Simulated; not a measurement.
# Zr2O3: a trial structure relaxed, part 2 of 2

Aim: relax a trial structure of Zr2O3 and see where it ends.

DFT PBE, scalar-relativistic, plane waves, PAW.

### Step 4. Full relaxation

The end of the coarse run is made exact in the group found at a tolerance of 0.06 Å and reduced to its primitive cell.

input.yaml

```yaml
crystal:
  lattice:
    - [3.1869780825, 1.8400026538, 4.486004839]
    - [-3.1869780825, 1.8400026538, 4.486004839]
    - [0.0, -3.6800053076, 4.486004839]
  atoms:
    - { symbol: Zr, position: [0.78917445, 0.78917445, 0.78917445] }
    - { symbol: Zr, position: [0.21082555, 0.21082555, 0.21082555] }
    - { symbol: O, position: [0.0, 0.5, 0.0] }
    - { symbol: O, position: [0.0, 0.0, 0.5] }
    - { symbol: O, position: [0.5, 0.0, 0.0] }
basis:
  ecutwfc: 420
kpoints:
  mp_grid: { grid: [9, 9, 9] }
hamiltonian:
  xc: pbe
scf:
  occupations: { method: gaussian, width: 0.1 }
output:
  forces: true
  stress: true
  eigenvalues: true
  write_density: true
  write_potential: true
  elf: true
  volumetric_format: npy
relax:
  adjacent_minimum: "off"
  f_tol: 0.01
  max_steps: 80
  cell: { stress_tol: 0.05 }
```

The run is started by

```bash
> dft run input.yaml --threads 1 --pin off --max-ram 2048MiB --backend cpu --events-out ev --progress --plain --runs-dir out
```

The program printed:

```text
Warning: RAYON_NUM_THREADS=1 ignored (pool sized by the plan → 1); use --threads N
Engine: dft, aarch64-unknown-linux-gnu
Pseudopotentials: kind: paw
Pseudopotential: Zr, paw, valence charge 12, recommended cutoff 420 eV (normal), Zr.paw
Pseudopotential: O, paw, valence charge 6, recommended cutoff 420 eV (normal), O.paw
Functional definition: PBE
  parameter kappa = 0.804
  parameter beta = 0.06672455060314922
  exchange = pbe_x(kappa = kappa, mu = beta*pi^2/3)
  correlation = pbe_c(beta = beta)
Crystal: 5 atoms, lattice volume = 157.837 Å³
Basis set: ecut = 420 eV, 3081 PW (Γ), exchange–correlation on 80×80×80 points (8 copies of the dense FFT grid, shifted against one another)
Bands: 26, of which v1, the nominal top of the filled ones, is band 21 counted from 1 (20 counted from 0)
Symmetry: 12 space group operations
Space group: R-3m (ITA 166), of the structure as read, at distance tolerance 5.4e-5 Å
k-points: 85 of 729
Non-local potential: Zr, projectors of the file, l = 0: 3, l = 1: 2, l = 2: 2, l = 3: 2
Non-local potential: O, projectors of the file, l = 0: 2, l = 1: 2, l = 2: 1
PAW form: soft (Blöchl's): semilocal exchange-correlation on the pseudo side does not see the compensation charge
PAW one-centre angular grid: Zr, 590 points (default); XC on 64 Gauss nodes
PAW one-centre angular grid: O, 110 points (default); XC on 64 Gauss nodes
Initial density: superposition of atomic densities (neutral atoms: chi_scale 0, normalization atom), corrected by the library's trained network
Initial wavefunctions: pseudopotential atomic-orbital guess
Functional: x = pbe(κ = 0.804, μ = 0.2195149727645171), c = pbe(β = 0.06672455060314922)
SCF iter   1: F=—  HF=-10074.001006 eV  |F-HF|=—  |Δ(HF+E_count)|=         —  Δρ=5.30e-3  dr2=3.88e-2  ethr=1.77e-3  ⟨swp⟩=4.8  Hψ=9544  notcnv=0
preconditioner: auto → LDOS  [metal: Δε(μ)=0.036 eV  Ē_g=6.340 eV  σ=0.100 eV  W_gap=0.20  n_scr=26 (ndim 8)  ℏωp=13.2 eV  f_vac=0.230  D(μ)=2.55/eV (n_scr^D=14)  β→1.0]
SCF iter   2: F=—  HF=-10074.018581 eV  |F-HF|=—  |Δ(HF+E_count)|=   1.76e-2  Δρ=7.34e-3  dr2=7.85e-2  ethr=9.24e-5  ⟨swp⟩=2.0  Hψ=4564  notcnv=0  defer=19
SCF iter   3: F=—  HF=-10074.003956 eV  |F-HF|=—  |Δ(HF+E_count)|=   1.46e-2  Δρ=2.92e-3  dr2=1.22e-2  ethr=9.24e-5  ⟨swp⟩=2.0  Hψ=3615  notcnv=0  defer=19
SCF iter   4: F=—  HF=-10074.001587 eV  |F-HF|=—  |Δ(HF+E_count)|=   2.37e-3  Δρ=4.97e-4  dr2=5.06e-4  ethr=2.90e-5  ⟨swp⟩=2.7  Hψ=3985  notcnv=0  defer=9
SCF iter   5: F=—  HF=-10074.001541 eV  |F-HF|=—  |Δ(HF+E_count)|=   4.63e-5  Δρ=1.41e-4  dr2=4.44e-5  ethr=1.20e-6  ⟨swp⟩=2.0  Hψ=3594  notcnv=0  defer=9
SCF iter   6: F=—  HF=-10074.001582 eV  |F-HF|=—  |Δ(HF+E_count)|=   4.15e-5  Δρ=2.31e-5  dr2=1.41e-6  ethr=1.06e-7  ⟨swp⟩=2.0  Hψ=3048  notcnv=0  defer=9
SCF iter   7: F=-10074.001584 eV  HF=-10074.001584 eV  |F-HF|=5.39e-8  |Δ(HF+E_count)|=   1.53e-6  Δρ=5.42e-6  dr2=3.55e-8  ethr=2.38e-10  ⟨swp⟩=7.9  Hψ=15916  notcnv=0
SCF 1 converged in 7 iterations: F = -10074.001584 eV  dr2 = 3.55e-8
relax step   1: F+E_penalty+E_count = -10074.00158372 eV  Δ(F+E_penalty+E_count) = +0.000e0 eV  max|allowed force component| = 2.862e-2 eV/Å  Δτ_max = 0.0000 Å  P = +0.067 GPa  Ω = 157.837 Å³  (7 SCF iters, dr2 threshold 1.00e-7 eV, accepted)
Crystal: 5 atoms, lattice volume = 157.344 Å³
Basis set: ecut = 420 eV, 3069 PW (Γ), exchange–correlation on 80×80×80 points (8 copies of the dense FFT grid, shifted against one another)
Initial density: handed on by an earlier stage of this run
Initial wavefunctions: those handed on with the density
iter 1 solved again at ethr=2.17e-7 eV; its pass at ethr=3.10e-3 eV (dr2=9.13e-5 eV) is discarded
SCF iter   1: F=—  HF=-10074.002712 eV  |F-HF|=—  |Δ(HF+E_count)|=         —  Δρ=3.39e-4  dr2=9.09e-5  ethr=2.17e-7  ⟨swp⟩=3.4  Hψ=13567  notcnv=0
preconditioner: auto → LDOS  [metal: Δε(μ)=0.042 eV  Ē_g=6.253 eV  σ=0.100 eV  W_gap=0.23  n_scr=20 (ndim 8)  ℏωp=13.2 eV  f_vac=0.232  D(μ)=2.42/eV (n_scr^D=14)  β→1.0]
SCF iter   2: F=—  HF=-10074.002780 eV  |F-HF|=—  |Δ(HF+E_count)|=   6.73e-5  Δρ=2.85e-4  dr2=1.17e-4  ethr=2.16e-7  ⟨swp⟩=2.0  Hψ=3817  notcnv=0
SCF iter   3: F=—  HF=-10074.002765 eV  |F-HF|=—  |Δ(HF+E_count)|=   1.51e-5  Δρ=1.86e-4  dr2=4.96e-5  ethr=2.16e-7  ⟨swp⟩=2.0  Hψ=3316  notcnv=0
SCF iter   4: F=—  HF=-10074.002756 eV  |F-HF|=—  |Δ(HF+E_count)|=   8.70e-6  Δρ=5.12e-5  dr2=4.11e-6  ethr=1.18e-7  ⟨swp⟩=2.0  Hψ=2871  notcnv=0
SCF iter   5: F=—  HF=-10074.002755 eV  |F-HF|=—  |Δ(HF+E_count)|=   5.43e-7  Δρ=1.17e-5  dr2=2.36e-7  ethr=9.78e-9  ⟨swp⟩=2.1  Hψ=3145  notcnv=0
SCF iter   6: F=-10074.002755 eV  HF=-10074.002755 eV  |F-HF|=1.04e-9  |Δ(HF+E_count)|=   7.01e-8  Δρ=1.97e-6  dr2=9.70e-9  ethr=1.22e-10  ⟨swp⟩=6.0  Hψ=13946  notcnv=0
SCF 2 converged in 6 iterations: F = -10074.002755 eV  dr2 = 9.70e-9
relax step   2: F+E_penalty+E_count = -10074.00275540 eV  Δ(F+E_penalty+E_count) = -1.172e-3 eV  max|allowed force component| = 4.789e-3 eV/Å  Δτ_max = 0.0037 Å  P = -0.019 GPa  Ω = 157.344 Å³  energy of the carried Pulay correction = +7.893e-4 eV  (6 SCF iters, dr2 threshold 5.12e-8 eV, accepted)
Crystal: 5 atoms, lattice volume = 156.769 Å³
iter 1 solved again at ethr=3.21e-7 eV; its pass at ethr=3.10e-3 eV (dr2=1.35e-4 eV) is discarded
SCF iter   1: F=—  HF=-10074.003805 eV  |F-HF|=—  |Δ(HF+E_count)|=         —  Δρ=2.05e-4  dr2=6.31e-5  ethr=3.21e-7  ⟨swp⟩=3.3  Hψ=13805  notcnv=0
preconditioner: auto → LDOS  [metal: Δε(μ)=0.038 eV  Ē_g=6.252 eV  σ=0.100 eV  W_gap=0.21  n_scr=20 (ndim 8)  ℏωp=13.3 eV  f_vac=0.230  D(μ)=2.47/eV (n_scr^D=14)  β→1.0]
SCF iter   2: F=—  HF=-10074.003848 eV  |F-HF|=—  |Δ(HF+E_count)|=   4.33e-5  Δρ=3.68e-5  dr2=2.64e-6  ethr=1.50e-7  ⟨swp⟩=2.0  Hψ=2846  notcnv=0
SCF iter   3: F=—  HF=-10074.003853 eV  |F-HF|=—  |Δ(HF+E_count)|=   4.28e-6  Δρ=2.51e-5  dr2=1.41e-6  ethr=6.28e-9  ⟨swp⟩=2.8  Hψ=4015  notcnv=0
SCF iter   4: F=—  HF=-10074.003853 eV  |F-HF|=—  |Δ(HF+E_count)|=   3.28e-7  Δρ=3.35e-5  dr2=1.59e-6  ethr=3.35e-9  ⟨swp⟩=2.2  Hψ=3560  notcnv=0
SCF iter   5: F=—  HF=-10074.003853 eV  |F-HF|=—  |Δ(HF+E_count)|=   2.86e-7  Δρ=6.84e-6  dr2=8.62e-8  ethr=3.35e-9  ⟨swp⟩=2.0  Hψ=2975  notcnv=0
SCF iter   6: F=-10074.003853 eV  HF=-10074.003853 eV  |F-HF|=9.06e-10  |Δ(HF+E_count)|=   2.31e-9  Δρ=1.84e-6  dr2=6.21e-9  ethr=2.70e-11  ⟨swp⟩=5.3  Hψ=12901  notcnv=0
SCF 3 converged in 6 iterations: F = -10074.003853 eV  dr2 = 6.21e-9
relax step   3: F+E_penalty+E_count = -10074.00385275 eV  Δ(F+E_penalty+E_count) = -1.097e-3 eV  max|allowed force component| = 1.290e-2 eV/Å  Δτ_max = 0.0015 Å  P = -0.019 GPa  Ω = 156.769 Å³  energy of the carried Pulay correction = +1.713e-3 eV  (6 SCF iters, dr2 threshold 1.13e-8 eV, accepted)
[... 10 lines left out ...]
relax step   4: F+E_penalty+E_count = -10074.00418654 eV  Δ(F+E_penalty+E_count) = -3.338e-4 eV  max|allowed force component| = 1.412e-4 eV/Å  Δτ_max = 0.0023 Å  P = +0.022 GPa  Ω = 156.605 Å³  energy of the carried Pulay correction = +1.978e-3 eV  (6 SCF iters, dr2 threshold 1.04e-8 eV, accepted)
[... 10 lines left out ...]
relax step   5: F+E_penalty+E_count = -10074.00249450 eV  Δ(F+E_penalty+E_count) = +1.692e-3 eV  max|allowed force component| = 2.460e-5 eV/Å  Δτ_max = 0.0000 Å  P = +0.002 GPa  Ω = 156.605 Å³  stress off target by 5.38e-2 GPa  SCF on the basis re-selected at this cell (its energy is not comparable with the rows above)  (6 SCF iters)
[... 13 lines left out ...]
relax step   6: F+E_penalty+E_count = -10074.00358267 eV  Δ(F+E_penalty+E_count) = -1.088e-3 eV  max|allowed force component| = 1.351e-3 eV/Å  Δτ_max = 0.0030 Å  P = +0.007 GPa  Ω = 156.013 Å³  energy of the carried Pulay correction = +8.640e-4 eV  (7 SCF iters, dr2 threshold 7.22e-9 eV, accepted)
iter 1 solved again at ethr=2.70e-8 eV; its pass at ethr=3.10e-3 eV (dr2=1.13e-5 eV) is discarded
SCF iter   1: F=—  HF=-10074.002756 eV  |F-HF|=—  |Δ(HF+E_count)|=         —  Δρ=3.29e-5  dr2=2.05e-7  ethr=2.70e-8  ⟨swp⟩=3.5  Hψ=16332  notcnv=0
preconditioner: auto → LDOS  [metal: Δε(μ)=0.031 eV  Ē_g=6.249 eV  σ=0.100 eV  W_gap=0.17  n_scr=20 (ndim 8)  ℏωp=13.3 eV  f_vac=0.227  D(μ)=2.63/eV (n_scr^D=14)  β→1.0]
SCF iter   2: F=—  HF=-10074.002796 eV  |F-HF|=—  |Δ(HF+E_count)|=   3.93e-5  Δρ=1.27e-5  dr2=1.95e-7  ethr=4.89e-10  ⟨swp⟩=2.0  Hψ=3330  notcnv=0
SCF iter   3: F=—  HF=-10074.002796 eV  |F-HF|=—  |Δ(HF+E_count)|=   3.31e-8  Δρ=1.01e-5  dr2=1.41e-7  ethr=4.64e-10  ⟨swp⟩=2.0  Hψ=3306  notcnv=0
SCF iter   4: F=—  HF=-10074.002796 eV  |F-HF|=—  |Δ(HF+E_count)|=   7.51e-9  Δρ=4.31e-6  dr2=2.53e-8  ethr=3.37e-10  ⟨swp⟩=2.0  Hψ=2665  notcnv=0
SCF iter   5: F=—  HF=-10074.002796 eV  |F-HF|=—  |Δ(HF+E_count)|=   2.46e-9  Δρ=8.98e-7  dr2=1.17e-9  ethr=6.02e-11  ⟨swp⟩=2.0  Hψ=2975  notcnv=0
SCF iter   6: F=-10074.002796 eV  HF=-10074.002796 eV  |F-HF|=0.00e0  |Δ(HF+E_count)|=  6.37e-11  Δρ=8.01e-8  dr2=1.39e-11  ethr=1.00e-12  ⟨swp⟩=5.1  Hψ=11536  notcnv=0
SCF 7 converged in 6 iterations: F = -10074.002796 eV  dr2 = 1.39e-11
relax step   7: F+E_penalty+E_count = -10074.00279560 eV  Δ(F+E_penalty+E_count) = +7.871e-4 eV  max|allowed force component| = 1.198e-3 eV/Å  Δτ_max = 0.0000 Å  P = +0.002 GPa  Ω = 156.013 Å³  stress off target by 2.36e-2 GPa  SCF on the basis re-selected at this cell (its energy is not comparable with the rows above)  (6 SCF iters)
basis re-selected at this cell: Δ(F+E_penalty+E_count) = +7.871e-4 eV, ΔP = -0.005 GPa vs the last step (what re-selecting the basis moved, of the pressure what is left beyond the Pulay correction that the steps carried, after the strain that the cell walked since its last selection, with what the two solves' SCF thresholds leave and, on support functions, any second-order correction that the steps lacked; it is no measure of the basis error at this ecutwfc). This SCF's stress stands 2.36e-2 GPa from its target on what of the cell is left free (relax.cell.stress_tol is 5.00e-2 GPa) and its largest allowed force component is 1.20e-3 eV/Å (relax.f_tol is 1.00e-2 eV/Å): within both
SCF converged after 6 iterations
Free energy (F): -10074.002796 eV
Harris-Foulkes:  -10074.002796 eV  (|F-HF|=0.00e0)
Internal energy: -10073.989633 eV  (E = F + TS)
E sigma→0 (E₀):  -10073.996214 eV
Entropy (-TS):   -0.013163 eV (-2.633 meV/atom)
Fermi energy:    3.892078 eV
--- Per-component energies (eV) ---
  E_band       = -598.087479
  E_kinetic    = 1188.573392
  E_local      = -4626.352205  (includes V_loc(G=0)·N_el)
  E_nonlocal   = 299.946150
  E_hartree    = 1732.603998
  E_xc         = -541.555350
  E_vxc        = -659.606058  (∫ρ·V_xc dr)
  E_paw        = -6380.879504  (= ΣΔE_a)
  E_vpaw       = -265.864168  (= ΣTr[D̂ρ^β])
  E_aug_tail   = 0.007425  (compensation charges beyond the density's cutoff)
  E_ewald      = -1746.333540
  E_smearing   = -0.013163  (= −TS)
  E_closure    = 0.000000  (closes the sum)
  Σ components = -10074.002796   (vs F -10074.002796, Δ=0.00e0)
--- Forces (eV/Å), atoms counted from 1 ---
  atom   1  Zr     0.00000000    -0.00000000    -0.00119781
  atom   2  Zr     0.00000000    -0.00000000     0.00119781
  atom   3  O     -0.00000000     0.00000000     0.00000000
  atom   4  O     -0.00000000    -0.00000000     0.00000000
  atom   5  O      0.00000000     0.00000000     0.00000000
  max |Σ_I F_I| component: 4.63e-18 eV/Å
--- Stress (GPa, compression-positive) ---
        0.015071       0.000000      -0.000000
        0.000000       0.015071       0.000000
       -0.000000       0.000000      -0.023582
  P = ⅓ Tr σ = 0.0022 GPa (0.022 kbar)
--- Band table (eV; the first three rows and the last of 85) ---
  k-point 0: bands = ["-46.6332", "-46.6192", "-25.2429", "-25.2429", "-24.8685", "-24.8685", "-24.7225", "-24.6555", "-15.5473", "-14.8108", "-14.8108", "-2.7922", "-2.7922", "-2.5668", "-1.8283", "-1.8283", "-0.9800", "-0.4265", "-0.4265", "-0.2519", "2.5893", "4.2931", "4.2931", "5.2258", "5.3696", "5.3696"]
  k-point 1: bands = ["-46.6328", "-46.6195", "-25.2436", "-25.2351", "-24.8845", "-24.8678", "-24.7149", "-24.6558", "-15.5276", "-14.8308", "-14.8113", "-2.7770", "-2.7624", "-2.5558", "-1.8217", "-1.8135", "-1.0039", "-0.4978", "-0.4728", "-0.2908", "2.6682", "4.3542", "4.3619", "5.0067", "5.4909", "5.5714"]
  k-point 2: bands = ["-46.6317", "-46.6206", "-25.2452", "-25.2130", "-24.9232", "-24.8659", "-24.6994", "-24.6566", "-15.4720", "-14.8874", "-14.8125", "-2.7447", "-2.6825", "-2.5170", "-1.7936", "-1.7654", "-1.0670", "-0.6848", "-0.6602", "-0.3282", "2.8903", "4.5111", "4.5515", "4.7338", "5.7479", "5.8296"]
  k-point 84: bands = ["-46.6327", "-46.6196", "-25.2430", "-25.2346", "-24.8855", "-24.8687", "-24.7136", "-24.6580", "-15.5192", "-14.8329", "-14.8132", "-2.7858", "-2.7760", "-2.6182", "-1.7198", "-1.7140", "-1.1722", "-0.5361", "-0.5112", "-0.2804", "3.8071", "4.2787", "4.6431", "4.6473", "5.8686", "5.9612"]
--- Relaxed structure (5 steps of the walk, 5 accepted, 2 SCFs on fresh bases) ---
  F+E_penalty+E_count = -10074.00279560 eV   max|allowed force component| = 1.198e-3 eV/Å   (the final SCF, on the basis selected at the relaxed cell)
  cell:  # Å, volume = 156.0128 Å³
    - [3.1947175860264445, 1.8444710582771993, 4.412702290622023]
    - [-3.1947175860264445, 1.8444710582771993, 4.412702290622023]
    - [1.6232126669439948e-33, -3.6889421165543985, 4.412702290622023]
  atoms:
    - { symbol: Zr, position: [0.7891822713242643, 0.7891822713242643, 0.7891822713242643] }
    - { symbol: Zr, position: [0.21081772867573573, 0.21081772867573573, 0.21081772867573573] }
    - { symbol: O, position: [-5.551115123125783e-17, 0.5, -2.7755575615628914e-17] }
    - { symbol: O, position: [-2.7755575615628914e-17, -2.7755575615628914e-17, 0.5] }
    - { symbol: O, position: [0.5, -5.551115123125783e-17, -2.7755575615628914e-17] }
```

Wall time 2.5 min (1 thread of Arm Neoverse V1, shared host); peak memory 0.57 GiB.

Step by step:

| step | E - E(step 1) (eV/cell) | largest force component (eV/Å) | pressure (GPa) | volume (Å³) |
| --- | --- | --- | --- | --- |
| 1 | 0.0000 | 0.0286 | 0.07 | 157.84 |
| 2 | -0.0012 | 0.0048 | -0.02 | 157.34 |
| 3 | -0.0023 | 0.0129 | -0.02 | 156.77 |
| 4 | -0.0026 | 0.0001 | 0.02 | 156.60 |
| 5 | -0.0009 | 0.0000 | 0.00 | 156.60 |
| 6 | -0.0020 | 0.0014 | 0.01 | 156.01 |
| 7 | -0.0012 | 0.0012 | 0.00 | 156.01 |

Step 1 is the start. Steps 5, 7 each repeat the geometry before them on a plane-wave basis chosen anew, so the energy can jump there without any move.

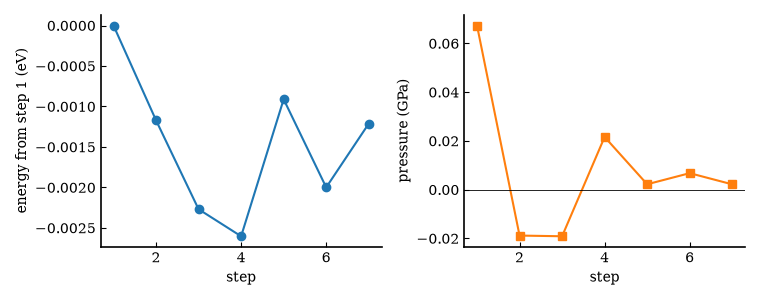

Energy and pressure along the relaxation.

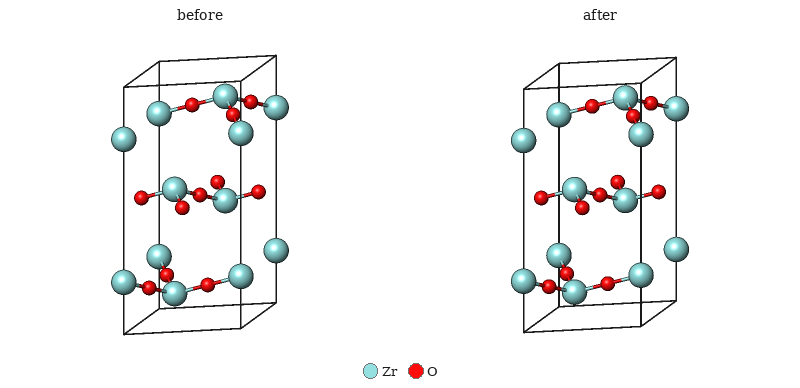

Before and after, at one scale.

Lengths and angles in the start's conventional setting:

|  | before | after | change |
| --- | --- | --- | --- |
| a (Å) | 6.374 | 6.389 | +0.2 % |
| b (Å) | 6.374 | 6.389 | +0.2 % |
| c (Å) | 13.458 | 13.238 | -1.6 % |
| volume (Å³/atom) | 31.57 | 31.20 | -1.2 % |
| shortest distance (Å) | 1.934 | 1.935 | +0.1 % |
| space group (0.01 Å) | R-3m | R-3m | same |

Forces and stress were held to the start's 12 operations: a distortion of lower symmetry was not tested.

Axes a, b and c in the maps are those of this run's conventional cell (a, b, c = 6.389, 6.389, 13.238 Å).

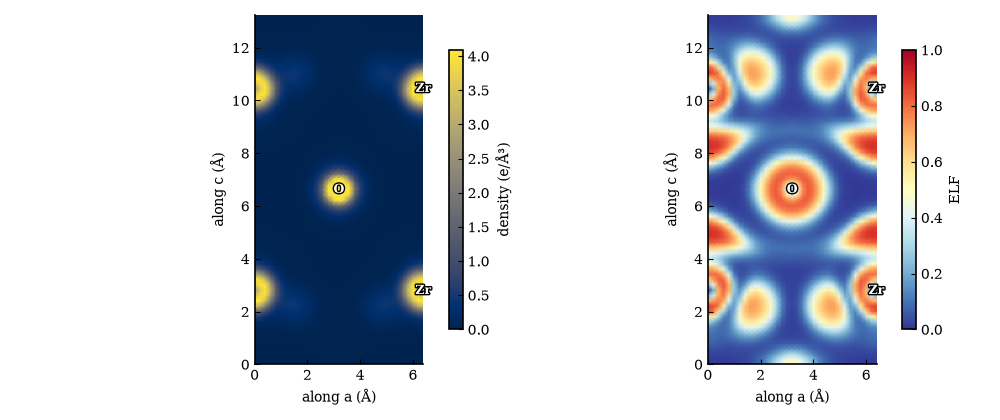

Density (left) and ELF (right) in a lattice plane of the grid's cell (edges 6.39 and 13.24 Å, at 0.000 of the third edge), which holds Zr and O. Only atoms in the plane are labelled; the density scale stops at 4.09 e/Å³. Both are smooth fields of the valence electrons: close to the nuclei they are not physical.

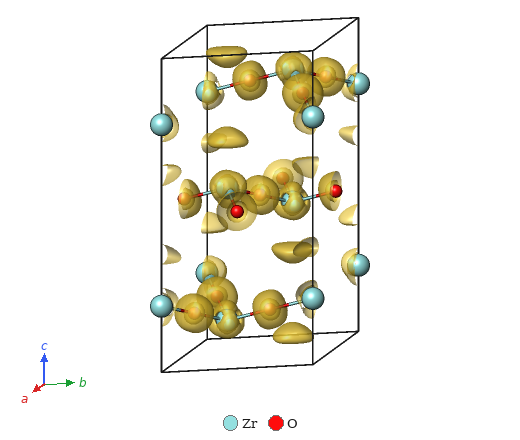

Surface of ELF = 0.77, drawn in one cell.

Outside the cores ELF peaks at 0.90 between the atoms, 2.2 Å from Zr; 0.83 in the shell around O, 0.6 Å from O; 0.83 beside O, off the lines to its neighbours, 0.6 Å from O.

### Step 5. Changing settings: ecutrho_ratio 9, occupations.method methfessel_paxton, occupations.width 0.001

input.yaml

```yaml
crystal:
  lattice:
    - [3.194717586, 1.8444710583, 4.4127022906]
    - [-3.194717586, 1.8444710583, 4.4127022906]
    - [0.0, -3.6889421166, 4.4127022906]
  atoms:
    - { symbol: Zr, position: [0.7891822713, 0.7891822713, 0.7891822713] }
    - { symbol: Zr, position: [0.2108177287, 0.2108177287, 0.2108177287] }
    - { symbol: O, position: [0.0, 0.5, 0.0] }
    - { symbol: O, position: [0.0, 0.0, 0.5] }
    - { symbol: O, position: [0.5, 0.0, 0.0] }
basis:
  ecutwfc: 420
  ecutrho_ratio: 9
kpoints:
  mp_grid: { grid: [9, 9, 9] }
hamiltonian:
  xc: pbe
scf:
  occupations: { method: methfessel_paxton, width: 0.001 }
output:
  forces: true
  eigenvalues: true
  stress: true
```

The run is started by

```bash
> dft run input.yaml --threads 1 --pin off --max-ram 2048MiB --backend cpu --events-out ev --progress --plain --runs-dir out
```

The program printed, cut to the lines that bear on the results:

```text
Warning: RAYON_NUM_THREADS=1 ignored (pool sized by the plan → 1); use --threads N
[...]
[... 4 set-up lines as earlier in the session ...]
[...]
Crystal: 5 atoms, lattice volume = 156.013 Å³
Basis set: ecut = 420 eV, 3045 PW (Γ), exchange–correlation on 120×120×120 points (8 copies of the dense FFT grid, shifted against one another)
Bands: 26, of which v1, the nominal top of the filled ones, is band 21 counted from 1 (20 counted from 0)
[... 2 set-up lines as earlier in the session ...]
k-points: 85 of 729
[...]
SCF iter   1: F=—  HF=-10073.997752 eV  |F-HF|=—  |Δ(HF+E_count)|=         —  Δρ=5.35e-3  dr2=3.87e-2  ethr=1.77e-3  ⟨swp⟩=5.8  Hψ=9752  notcnv=0
[...]
Free energy (F): -10073.997457 eV
[...]
E sigma→0 (E₀):  -10073.997457 eV
Fermi energy:    3.880196 eV
Step filling:    the computed levels leave a gap of 0.0213 eV = 21.3 smearing widths at the electron count; against every level under it full and every level over it empty, smearing changes F+E_penalty+E_count by +3.52e-52 meV and its σ→0 estimate by -1.97e-50 meV
[...]
--- Forces (eV/Å), atoms counted from 1 ---
  atom   1  Zr    -0.00000000    -0.00000000    -0.01973936
  atom   2  Zr    -0.00000000     0.00000000     0.01973936
  atom   3  O      0.00000000     0.00000000    -0.00000000
  atom   4  O     -0.00000000    -0.00000000    -0.00000000
  atom   5  O      0.00000000     0.00000000     0.00000000
[...]
--- Stress (GPa, compression-positive) ---
       -0.021535      -0.000000      -0.000000
       -0.000000      -0.021535       0.000000
       -0.000000       0.000000       0.030603
  P = ⅓ Tr σ = -0.0042 GPa (-0.042 kbar)
--- Band table (eV; the first three rows and the last of 85) ---
[... band rows left out ...]
[...]
```

It took 19 s on 1 thread of Arm Neoverse V1, shared host; peak memory 0.68 GiB.

```csv
run,ending,energy change,pressure (GPa),gap (eV),force (eV/Å),cycles,time
step 4,converged,0,0.0,0.00,0.00,-,2.5 min
variant,converged,-0.2 meV/atom (σ→0),0.0,0.02,0.02,8,19 s
```

Changing the numerical grids and smearing moves the energy by -0.2 meV/atom (σ→0 values), and the mesh shows a spacing of 0.02 eV at the Fermi level, which on a coarse mesh need not be a gap.

### Step 6. Summary of results

What follows sums up all 2 parts. Changes of volume or cell count from the first structure of part 1.

| quantity | value |
| --- | --- |
| symmetry at the end (tolerance 0.05 Å) | space group R-3m (No. 166) |
| conventional cell | a = 6.389 Å, b = 6.389 Å, c = 13.238 Å, α = 90.00°, β = 90.00°, γ = 120.00° |
| volume | 31.20 Å³/atom |
| energy over the elements (uncorrected; H, N, O, F and Cl as molecules) | -2.28 eV/atom |
| gap on the mesh | none (metal) |

In words: The space group R-3m (No. 166) is kept, and the volume per atom grows by 8.3 % from the first guess. It lies below the elements, which doesn't yet make it stable: competing phases were not computed in this session. No finished test with a distortion of lower symmetry is shown, so the end may be a saddle point.

Counted by bands, a gap of 0.02 eV stays open on the mesh in one run that reads as metallic: the smearing reaches across it.
